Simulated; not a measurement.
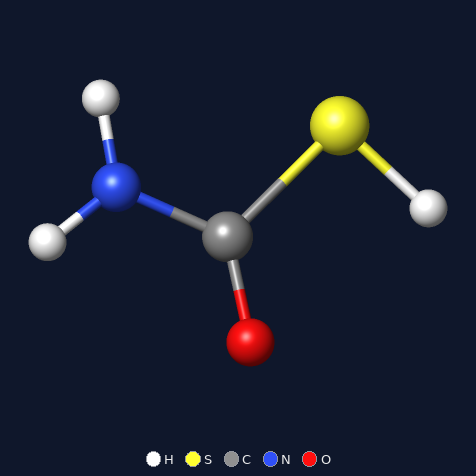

Sticks follow a distance rule. Harmonic vibrations computed with RKS PBE0-D4/def2-TZVP at a stationary point of the same level.

### How many imaginary frequencies does it have?

A minimum: no imaginary frequency, and the lowest mode lies at 54 cm⁻¹.

### List the wavenumbers.

15 modes: 54, 233, 355, 462, 514, 671, 698, 898, 1107, 1303, 1620, 1821, 2743, 3624, 3760 cm⁻¹.

The PBE0-D4/def2-TZVP vibrational analysis behind this (7 atoms in its input) needed 47 s (wall time) on 4 threads of Arm Neoverse V1. The host was shared, and the program was a development build.
